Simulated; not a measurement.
## SiPNH₄S: molecular dynamics (part 1 of 5)

SiPNH₄S, computed with UKS PBE0/def2-SVP.

It belongs to a series of runs on one base structure; here: dynamics from the highest image of the converged band. Figures and captions count atoms from 1; the log counts them from 0 in places.

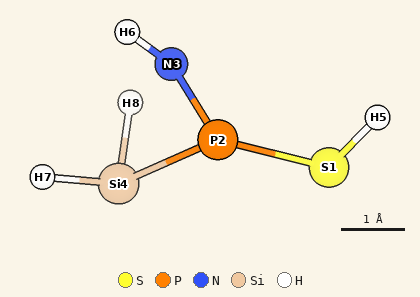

Fig. 1: The input geometry (ball-and-stick view, seen at a tilt; atoms are numbered from 1 in the order of the input). Bond lengths as drawn: H–N 1.03 Å, H–S 1.35 Å, H–Si 1.51 to 1.56 Å, N–P 1.72 Å, P–S 2.13 Å and P–Si 2.24 Å.

Input file
```yaml
crystal:
  periodic: [false, false, false]
  atoms:
    - { symbol: S, position_ang: [-1.421968, 1.344941, -1.310082] }
    - { symbol: P, position_ang: [0.471042, 0.70168, -0.576104] }
    - { symbol: "N", position_ang: [0.103898, 0.074747, 0.97792] }
    - { symbol: Si, position_ang: [0.202235, -1.522039, -0.454773] }
    - { symbol: H, position_ang: [-1.231726, 2.638392, -0.95913] }
    - { symbol: H, position_ang: [0.947138, 0.003651, 1.559046] }
    - { symbol: H, position_ang: [1.620146, -1.958321, -0.16578] }
    - { symbol: H, position_ang: [-0.598463, -1.34025, 0.873103] }
magnetization:
  spin_polarized: true
basis:
  gaussian: { orbitals: def2-SVP }
hamiltonian:
  xc: pbe0
md:
  timestep: 0.5
  n_steps: 200
  ensemble: nve
  temperature: 300.0
  initial_velocities: maxwell_boltzmann
  seed: 6995
```

Run on 2 threads of Arm Neoverse V1, 24 GiB of memory available, shared host.

Run as:
```bash
dft run input.yaml --threads 2 --pin off --max-ram 3072MiB --backend cpu --events-out ev --progress --plain --runs-dir out
```

Log
```
Engine: dft, aarch64-unknown-linux-gnu
Functional definition: PBE0
  parameter a = 0.25
  parameter kappa = 0.804
  parameter beta = 0.06672455060314922
  exchange = (1 - a)*pbe_x(kappa = kappa, mu = beta*pi^2/3) + a*exact_x
  correlation = pbe_c(beta = beta)
911 factors; integrals over basis functions are off by at most 2.6e-4 eV
mean field evaluation 1: about -29526.9824 eV, gradient 3.5e1 eV
mean field evaluation 2: about -29499.5692 eV, gradient 7.6e1 eV
mean field evaluation 4: about -29532.3998 eV, gradient 5.0e0 eV
mean field evaluation 8: about -29532.5757 eV, gradient 1.1e-1 eV
mean field evaluation 16: about -29532.5757 eV, gradient 4.6e-5 eV
mean field -29532.57572202 eV, -1085.3021398854 hartree, gradient 4.6e-5 eV, S^2 0.000000; 1 other end points of the search recorded, 0 dependent functions left out
the calculation of the forces begins
reference -29532.57574546 eV, -1085.3021407469 hartree; 28, 28 occupied and 60, 60 virtual orbitals, 911 factors
md step     0: t =     0.00 fs  T =   300.0 K  F+E_penalty+E_count = -29532.57572202 eV  E_kin = 0.232668 eV  conserved = -29532.34305402 eV  (38 SCF iters)
these checks for a lower state are left out or cut short: starts, cluster_reference, orbital_swaps, neighbouring_geometries, increment
911 factors; integrals over basis functions are off by at most 2.6e-4 eV
mean field -29532.57014658 eV, -1085.3019349920 hartree, gradient 5.2e-5 eV, S^2 0.000000; 0 other end points of the search recorded, 0 dependent functions left out
the calculation of the forces begins
reference -29532.57017010 eV, -1085.3019358560 hartree; 28, 28 occupied and 60, 60 virtual orbitals, 911 factors
md step     1: t =     0.50 fs  T =   292.9 K  F+E_penalty+E_count = -29532.57014658 eV  E_kin = 0.227194 eV  conserved = -29532.34295222 eV  (33 SCF iters)
[... from here on the SCF iterations and repeated set-up lines of each step are left out, up to the last step ...]
md step     2: t =     1.00 fs  T =   274.9 K  F+E_penalty+E_count = -29532.55591132 eV  E_kin = 0.213191 eV  conserved = -29532.34271982 eV  (32 SCF iters)
md step     3: t =     1.50 fs  T =   250.4 K  F+E_penalty+E_count = -29532.53664513 eV  E_kin = 0.194206 eV  conserved = -29532.34243931 eV  (31 SCF iters)
md step     4: t =     2.00 fs  T =   225.1 K  F+E_penalty+E_count = -29532.51678259 eV  E_kin = 0.174595 eV  conserved = -29532.34218763 eV  (31 SCF iters)
md step     5: t =     2.50 fs  T =   204.1 K  F+E_penalty+E_count = -29532.50032468 eV  E_kin = 0.158302 eV  conserved = -29532.34202283 eV  (31 SCF iters)
md step     6: t =     3.00 fs  T =   190.7 K  F+E_penalty+E_count = -29532.48989443 eV  E_kin = 0.147915 eV  conserved = -29532.34197913 eV  (31 SCF iters)
md step     7: t =     3.50 fs  T =   185.8 K  F+E_penalty+E_count = -29532.48618782 eV  E_kin = 0.144125 eV  conserved = -29532.34206278 eV  (31 SCF iters)
md step     8: t =     4.00 fs  T =   187.8 K  F+E_penalty+E_count = -29532.48789137 eV  E_kin = 0.145644 eV  conserved = -29532.34224701 eV  (30 SCF iters)
md step     9: t =     4.50 fs  T =   193.0 K  F+E_penalty+E_count = -29532.49213738 eV  E_kin = 0.149667 eV  conserved = -29532.34246997 eV  (32 SCF iters)
md step    10: t =     5.00 fs  T =   197.1 K  F+E_penalty+E_count = -29532.49550454 eV  E_kin = 0.152860 eV  conserved = -29532.34264442 eV  (32 SCF iters)
md step    11: t =     5.50 fs  T =   196.9 K  F+E_penalty+E_count = -29532.49538076 eV  E_kin = 0.152693 eV  conserved = -29532.34268766 eV  (32 SCF iters)
md step    12: t =     6.00 fs  T =   191.7 K  F+E_penalty+E_count = -29532.49120682 eV  E_kin = 0.148639 eV  conserved = -29532.34256779 eV  (34 SCF iters)
md step    13: t =     6.50 fs  T =   183.8 K  F+E_penalty+E_count = -29532.48490424 eV  E_kin = 0.142565 eV  conserved = -29532.34233939 eV  (32 SCF iters)
md step    14: t =     7.00 fs  T =   177.8 K  F+E_penalty+E_count = -29532.47999461 eV  E_kin = 0.137867 eV  conserved = -29532.34212776 eV  (31 SCF iters)
md step    15: t =     7.50 fs  T =   177.5 K  F+E_penalty+E_count = -29532.47970692 eV  E_kin = 0.137661 eV  conserved = -29532.34204600 eV  (31 SCF iters)
md step    16: t =     8.00 fs  T =   184.6 K  F+E_penalty+E_count = -29532.48528431 eV  E_kin = 0.143173 eV  conserved = -29532.34211129 eV  (30 SCF iters)
md step    17: t =     8.50 fs  T =   197.9 K  F+E_penalty+E_count = -29532.49573455 eV  E_kin = 0.153503 eV  conserved = -29532.34223117 eV  (33 SCF iters)
md step    18: t =     9.00 fs  T =   215.2 K  F+E_penalty+E_count = -29532.50919554 eV  E_kin = 0.166915 eV  conserved = -29532.34228050 eV  (32 SCF iters)
md step    19: t =     9.50 fs  T =   235.5 K  F+E_penalty+E_count = -29532.52483653 eV  E_kin = 0.182651 eV  conserved = -29532.34218592 eV  (32 SCF iters)
md step    20: t =    10.00 fs  T =   260.6 K  F+E_penalty+E_count = -29532.54403070 eV  E_kin = 0.202075 eV  conserved = -29532.34195548 eV  (32 SCF iters)
md step    21: t =    10.50 fs  T =   294.8 K  F+E_penalty+E_count = -29532.57030498 eV  E_kin = 0.228649 eV  conserved = -29532.34165602 eV  (32 SCF iters)
md step    22: t =    11.00 fs  T =   344.3 K  F+E_penalty+E_count = -29532.60837016 eV  E_kin = 0.266993 eV  conserved = -29532.34137717 eV  (32 SCF iters)
md step    23: t =    11.50 fs  T =   414.6 K  F+E_penalty+E_count = -29532.66276365 eV  E_kin = 0.321547 eV  conserved = -29532.34121617 eV  (32 SCF iters)
md step    24: t =    12.00 fs  T =   509.4 K  F+E_penalty+E_count = -29532.73637699 eV  E_kin = 0.395090 eV  conserved = -29532.34128694 eV  (31 SCF iters)
md step    25: t =    12.50 fs  T =   628.0 K  F+E_penalty+E_count = -29532.82878731 eV  E_kin = 0.487045 eV  conserved = -29532.34174202 eV  (31 SCF iters)
md step    26: t =    13.00 fs  T =   762.5 K  F+E_penalty+E_count = -29532.93416500 eV  E_kin = 0.591400 eV  conserved = -29532.34276542 eV  (31 SCF iters)
md step    27: t =    13.50 fs  T =   895.4 K  F+E_penalty+E_count = -29533.03894849 eV  E_kin = 0.694472 eV  conserved = -29532.34447606 eV  (30 SCF iters)
md step    28: t =    14.00 fs  T =   998.3 K  F+E_penalty+E_count = -29533.12088712 eV  E_kin = 0.774261 eV  conserved = -29532.34662603 eV  (31 SCF iters)
md step    29: t =    14.50 fs  T =  1038.9 K  F+E_penalty+E_count = -29533.15384847 eV  E_kin = 0.805731 eV  conserved = -29532.34811748 eV  (31 SCF iters)
md step    30: t =    15.00 fs  T =  1002.6 K  F+E_penalty+E_count = -29533.12458298 eV  E_kin = 0.777605 eV  conserved = -29532.34697832 eV  (31 SCF iters)
md step    31: t =    15.50 fs  T =   924.6 K  F+E_penalty+E_count = -29533.05934515 eV  E_kin = 0.717079 eV  conserved = -29532.34226577 eV  (31 SCF iters)
md step    32: t =    16.00 fs  T =   895.3 K  F+E_penalty+E_count = -29533.03169763 eV  E_kin = 0.694371 eV  conserved = -29532.33732630 eV  (31 SCF iters)
md step    33: t =    16.50 fs  T =   998.2 K  F+E_penalty+E_count = -29533.11198231 eV  E_kin = 0.774127 eV  conserved = -29532.33785493 eV  (31 SCF iters)
md step    34: t =    17.00 fs  T =  1222.4 K  F+E_penalty+E_count = -29533.29179778 eV  E_kin = 0.948007 eV  conserved = -29532.34379071 eV  (31 SCF iters)
md step    35: t =    17.50 fs  T =  1465.6 K  F+E_penalty+E_count = -29533.48598757 eV  E_kin = 1.136694 eV  conserved = -29532.34929313 eV  (32 SCF iters)
md step    36: t =    18.00 fs  T =  1625.3 K  F+E_penalty+E_count = -29533.61137740 eV  E_kin = 1.260498 eV  conserved = -29532.35087967 eV  (32 SCF iters)
md step    37: t =    18.50 fs  T =  1662.6 K  F+E_penalty+E_count = -29533.63884009 eV  E_kin = 1.289422 eV  conserved = -29532.34941837 eV  (32 SCF iters)
md step    38: t =    19.00 fs  T =  1597.2 K  F+E_penalty+E_count = -29533.58558456 eV  E_kin = 1.238688 eV  conserved = -29532.34689650 eV  (32 SCF iters)
md step    39: t =    19.50 fs  T =  1473.8 K  F+E_penalty+E_count = -29533.48754879 eV  E_kin = 1.143033 eV  conserved = -29532.34451561 eV  (32 SCF iters)
md step    40: t =    20.00 fs  T =  1338.4 K  F+E_penalty+E_count = -29533.38071091 eV  E_kin = 1.038029 eV  conserved = -29532.34268189 eV  (32 SCF iters)
md step    41: t =    20.50 fs  T =  1228.0 K  F+E_penalty+E_count = -29533.29381235 eV  E_kin = 0.952377 eV  conserved = -29532.34143541 eV  (31 SCF iters)
md step    42: t =    21.00 fs  T =  1168.5 K  F+E_penalty+E_count = -29533.24694729 eV  E_kin = 0.906229 eV  conserved = -29532.34071786 eV  (32 SCF iters)
md step    43: t =    21.50 fs  T =  1175.3 K  F+E_penalty+E_count = -29533.25198652 eV  E_kin = 0.911507 eV  conserved = -29532.34047998 eV  (29 SCF iters)
md step    44: t =    22.00 fs  T =  1253.8 K  F+E_penalty+E_count = -29533.31308604 eV  E_kin = 0.972371 eV  conserved = -29532.34071455 eV  (32 SCF iters)
md step    45: t =    22.50 fs  T =  1399.3 K  F+E_penalty+E_count = -29533.42670257 eV  E_kin = 1.085243 eV  conserved = -29532.34145991 eV  (31 SCF iters)
md step    46: t =    23.00 fs  T =  1596.6 K  F+E_penalty+E_count = -29533.58103741 eV  E_kin = 1.238258 eV  conserved = -29532.34277939 eV  (31 SCF iters)
md step    47: t =    23.50 fs  T =  1818.7 K  F+E_penalty+E_count = -29533.75523800 eV  E_kin = 1.410544 eV  conserved = -29532.34469370 eV  (30 SCF iters)
md step    48: t =    24.00 fs  T =  2027.5 K  F+E_penalty+E_count = -29533.91944514 eV  E_kin = 1.572436 eV  conserved = -29532.34700947 eV  (31 SCF iters)
md step    49: t =    24.50 fs  T =  2178.0 K  F+E_penalty+E_count = -29534.03822548 eV  E_kin = 1.689197 eV  conserved = -29532.34902845 eV  (30 SCF iters)
md step    50: t =    25.00 fs  T =  2233.3 K  F+E_penalty+E_count = -29534.08138858 eV  E_kin = 1.732025 eV  conserved = -29532.34936376 eV  (30 SCF iters)
md step    51: t =    25.50 fs  T =  2188.2 K  F+E_penalty+E_count = -29534.04376553 eV  E_kin = 1.697088 eV  conserved = -29532.34667780 eV  (31 SCF iters)
md step    52: t =    26.00 fs  T =  2089.1 K  F+E_penalty+E_count = -29533.96212952 eV  E_kin = 1.620224 eV  conserved = -29532.34190546 eV  (31 SCF iters)
md step    53: t =    26.50 fs  T =  2012.8 K  F+E_penalty+E_count = -29533.90019040 eV  E_kin = 1.561019 eV  conserved = -29532.33917161 eV  (31 SCF iters)
md step    54: t =    27.00 fs  T =  2002.1 K  F+E_penalty+E_count = -29533.89408841 eV  E_kin = 1.552731 eV  conserved = -29532.34135706 eV  (30 SCF iters)
md step    55: t =    27.50 fs  T =  2024.3 K  F+E_penalty+E_count = -29533.91589619 eV  E_kin = 1.569975 eV  conserved = -29532.34592117 eV  (31 SCF iters)
md step    56: t =    28.00 fs  T =  2007.1 K  F+E_penalty+E_count = -29533.90530259 eV  E_kin = 1.556626 eV  conserved = -29532.34867701 eV  (31 SCF iters)
md step    57: t =    28.50 fs  T =  1903.2 K  F+E_penalty+E_count = -29533.82454638 eV  E_kin = 1.476057 eV  conserved = -29532.34848941 eV  (31 SCF iters)
md step    58: t =    29.00 fs  T =  1714.4 K  F+E_penalty+E_count = -29533.67622898 eV  E_kin = 1.329624 eV  conserved = -29532.34660453 eV  (31 SCF iters)
md step    59: t =    29.50 fs  T =  1474.5 K  F+E_penalty+E_count = -29533.48797472 eV  E_kin = 1.143566 eV  conserved = -29532.34440911 eV  (30 SCF iters)
md step    60: t =    30.00 fs  T =  1225.3 K  F+E_penalty+E_count = -29533.29291085 eV  E_kin = 0.950300 eV  conserved = -29532.34261080 eV  (31 SCF iters)
md step    61: t =    30.50 fs  T =  1002.4 K  F+E_penalty+E_count = -29533.11881687 eV  E_kin = 0.777423 eV  conserved = -29532.34139429 eV  (31 SCF iters)
md step    62: t =    31.00 fs  T =   830.5 K  F+E_penalty+E_count = -29532.98482905 eV  E_kin = 0.644110 eV  conserved = -29532.34071938 eV  (32 SCF iters)
md step    63: t =    31.50 fs  T =   723.6 K  F+E_penalty+E_count = -29532.90169169 eV  E_kin = 0.561196 eV  conserved = -29532.34049550 eV  (31 SCF iters)
md step    64: t =    32.00 fs  T =   686.3 K  F+E_penalty+E_count = -29532.87293235 eV  E_kin = 0.532272 eV  conserved = -29532.34066025 eV  (32 SCF iters)
md step    65: t =    32.50 fs  T =   715.0 K  F+E_penalty+E_count = -29532.89575608 eV  E_kin = 0.554550 eV  conserved = -29532.34120589 eV  (33 SCF iters)
md step    66: t =    33.00 fs  T =   798.2 K  F+E_penalty+E_count = -29532.96122423 eV  E_kin = 0.619038 eV  conserved = -29532.34218672 eV  (32 SCF iters)
md step    67: t =    33.50 fs  T =   915.3 K  F+E_penalty+E_count = -29533.05361488 eV  E_kin = 0.709901 eV  conserved = -29532.34371421 eV  (32 SCF iters)
md step    68: t =    34.00 fs  T =  1035.7 K  F+E_penalty+E_count = -29533.14913753 eV  E_kin = 0.803231 eV  conserved = -29532.34590630 eV  (31 SCF iters)
md step    69: t =    34.50 fs  T =  1117.0 K  F+E_penalty+E_count = -29533.21499120 eV  E_kin = 0.866304 eV  conserved = -29532.34868767 eV  (32 SCF iters)
md step    70: t =    35.00 fs  T =  1110.0 K  F+E_penalty+E_count = -29533.21212978 eV  E_kin = 0.860864 eV  conserved = -29532.35126528 eV  (32 SCF iters)
md step    71: t =    35.50 fs  T =   977.2 K  F+E_penalty+E_count = -29533.10936608 eV  E_kin = 0.757875 eV  conserved = -29532.35149089 eV  (33 SCF iters)
md step    72: t =    36.00 fs  T =   733.9 K  F+E_penalty+E_count = -29532.91588997 eV  E_kin = 0.569160 eV  conserved = -29532.34673047 eV  (31 SCF iters)
md step    73: t =    36.50 fs  T =   484.7 K  F+E_penalty+E_count = -29532.71434151 eV  E_kin = 0.375929 eV  conserved = -29532.33841279 eV  (32 SCF iters)
md step    74: t =    37.00 fs  T =   381.9 K  F+E_penalty+E_count = -29532.63086831 eV  E_kin = 0.296215 eV  conserved = -29532.33465360 eV  (32 SCF iters)
md step    75: t =    37.50 fs  T =   489.7 K  F+E_penalty+E_count = -29532.71996992 eV  E_kin = 0.379830 eV  conserved = -29532.34013979 eV  (32 SCF iters)
md step    76: t =    38.00 fs  T =   714.1 K  F+E_penalty+E_count = -29532.90203185 eV  E_kin = 0.553806 eV  conserved = -29532.34822587 eV  (32 SCF iters)
md step    77: t =    38.50 fs  T =   902.6 K  F+E_penalty+E_count = -29533.05177106 eV  E_kin = 0.700050 eV  conserved = -29532.35172056 eV  (32 SCF iters)
md step    78: t =    39.00 fs  T =   970.8 K  F+E_penalty+E_count = -29533.10340323 eV  E_kin = 0.752882 eV  conserved = -29532.35052096 eV  (32 SCF iters)
md step    79: t =    39.50 fs  T =   921.6 K  F+E_penalty+E_count = -29533.06225953 eV  E_kin = 0.714742 eV  conserved = -29532.34751753 eV  (32 SCF iters)
md step    80: t =    40.00 fs  T =   801.8 K  F+E_penalty+E_count = -29532.96654161 eV  E_kin = 0.621867 eV  conserved = -29532.34467495 eV  (32 SCF iters)
md step    81: t =    40.50 fs  T =   662.9 K  F+E_penalty+E_count = -29532.85672013 eV  E_kin = 0.514098 eV  conserved = -29532.34262220 eV  (33 SCF iters)
md step    82: t =    41.00 fs  T =   544.6 K  F+E_penalty+E_count = -29532.76368499 eV  E_kin = 0.422341 eV  conserved = -29532.34134430 eV  (32 SCF iters)
md step    83: t =    41.50 fs  T =   472.8 K  F+E_penalty+E_count = -29532.70737529 eV  E_kin = 0.366711 eV  conserved = -29532.34066416 eV  (32 SCF iters)
md step    84: t =    42.00 fs  T =   461.9 K  F+E_penalty+E_count = -29532.69867106 eV  E_kin = 0.358240 eV  conserved = -29532.34043092 eV  (33 SCF iters)
md step    85: t =    42.50 fs  T =   516.8 K  F+E_penalty+E_count = -29532.74136736 eV  E_kin = 0.400797 eV  conserved = -29532.34057035 eV  (32 SCF iters)
md step    86: t =    43.00 fs  T =   634.6 K  F+E_penalty+E_count = -29532.83322988 eV  E_kin = 0.492133 eV  conserved = -29532.34109679 eV  (33 SCF iters)
md step    87: t =    43.50 fs  T =   804.2 K  F+E_penalty+E_count = -29532.96584707 eV  E_kin = 0.623729 eV  conserved = -29532.34211786 eV  (31 SCF iters)
md step    88: t =    44.00 fs  T =  1005.0 K  F+E_penalty+E_count = -29533.12322852 eV  E_kin = 0.779424 eV  conserved = -29532.34380470 eV  (32 SCF iters)
md step    89: t =    44.50 fs  T =  1203.7 K  F+E_penalty+E_count = -29533.27974880 eV  E_kin = 0.933527 eV  conserved = -29532.34622224 eV  (32 SCF iters)
md step    90: t =    45.00 fs  T =  1355.7 K  F+E_penalty+E_count = -29533.40024450 eV  E_kin = 1.051399 eV  conserved = -29532.34884553 eV  (32 SCF iters)
md step    91: t =    45.50 fs  T =  1417.7 K  F+E_penalty+E_count = -29533.44935138 eV  E_kin = 1.099476 eV  conserved = -29532.34987514 eV  (31 SCF iters)
md step    92: t =    46.00 fs  T =  1381.7 K  F+E_penalty+E_count = -29533.41832452 eV  E_kin = 1.071607 eV  conserved = -29532.34671725 eV  (31 SCF iters)
md step    93: t =    46.50 fs  T =  1313.3 K  F+E_penalty+E_count = -29533.35834800 eV  E_kin = 1.018511 eV  conserved = -29532.33983723 eV  (31 SCF iters)
md step    94: t =    47.00 fs  T =  1329.1 K  F+E_penalty+E_count = -29533.36685639 eV  E_kin = 1.030787 eV  conserved = -29532.33606896 eV  (31 SCF iters)
md step    95: t =    47.50 fs  T =  1487.2 K  F+E_penalty+E_count = -29533.49413458 eV  E_kin = 1.153451 eV  conserved = -29532.34068353 eV  (31 SCF iters)
md step    96: t =    48.00 fs  T =  1713.1 K  F+E_penalty+E_count = -29533.67705923 eV  E_kin = 1.328585 eV  conserved = -29532.34847411 eV  (31 SCF iters)
md step    97: t =    48.50 fs  T =  1874.4 K  F+E_penalty+E_count = -29533.80591529 eV  E_kin = 1.453711 eV  conserved = -29532.35220448 eV  (31 SCF iters)
md step    98: t =    49.00 fs  T =  1897.3 K  F+E_penalty+E_count = -29533.82265542 eV  E_kin = 1.471485 eV  conserved = -29532.35117030 eV  (31 SCF iters)
md step    99: t =    49.50 fs  T =  1791.1 K  F+E_penalty+E_count = -29533.73727481 eV  E_kin = 1.389143 eV  conserved = -29532.34813181 eV  (31 SCF iters)
md step   100: t =    50.00 fs  T =  1607.8 K  F+E_penalty+E_count = -29533.59210764 eV  E_kin = 1.246927 eV  conserved = -29532.34518099 eV  (31 SCF iters)
md step   101: t =    50.50 fs  T =  1402.7 K  F+E_penalty+E_count = -29533.43089174 eV  E_kin = 1.087852 eV  conserved = -29532.34303992 eV  (31 SCF iters)
md step   102: t =    51.00 fs  T =  1218.2 K  F+E_penalty+E_count = -29533.28653728 eV  E_kin = 0.944824 eV  conserved = -29532.34171328 eV  (32 SCF iters)
md step   103: t =    51.50 fs  T =  1081.8 K  F+E_penalty+E_count = -29533.17997918 eV  E_kin = 0.838971 eV  conserved = -29532.34100834 eV  (32 SCF iters)
md step   104: t =    52.00 fs  T =  1008.1 K  F+E_penalty+E_count = -29533.12255990 eV  E_kin = 0.781809 eV  conserved = -29532.34075049 eV  (31 SCF iters)
md step   105: t =    52.50 fs  T =  1002.7 K  F+E_penalty+E_count = -29533.11850502 eV  E_kin = 0.777673 eV  conserved = -29532.34083209 eV  (31 SCF iters)
md step   106: t =    53.00 fs  T =  1064.1 K  F+E_penalty+E_count = -29533.16650102 eV  E_kin = 0.825277 eV  conserved = -29532.34122360 eV  (31 SCF iters)
md step   107: t =    53.50 fs  T =  1183.9 K  F+E_penalty+E_count = -29533.26018826 eV  E_kin = 0.918216 eV  conserved = -29532.34197238 eV  (31 SCF iters)
md step   108: t =    54.00 fs  T =  1346.6 K  F+E_penalty+E_count = -29533.38756096 eV  E_kin = 1.044356 eV  conserved = -29532.34320465 eV  (31 SCF iters)
md step   109: t =    54.50 fs  T =  1526.9 K  F+E_penalty+E_count = -29533.52931248 eV  E_kin = 1.184219 eV  conserved = -29532.34509331 eV  (30 SCF iters)
md step   110: t =    55.00 fs  T =  1688.0 K  F+E_penalty+E_count = -29533.65679900 eV  E_kin = 1.309119 eV  conserved = -29532.34768027 eV  (31 SCF iters)
md step   111: t =    55.50 fs  T =  1782.2 K  F+E_penalty+E_count = -29533.73259799 eV  E_kin = 1.382236 eV  conserved = -29532.35036165 eV  (31 SCF iters)
md step   112: t =    56.00 fs  T =  1766.6 K  F+E_penalty+E_count = -29533.72124596 eV  E_kin = 1.370098 eV  conserved = -29532.35114751 eV  (31 SCF iters)
```

The PBE0/def2-SVP dynamics run behind this (8 atoms in its input) took 12 min on 2 threads of Arm Neoverse V1. The machine was shared, and the program was a development build.
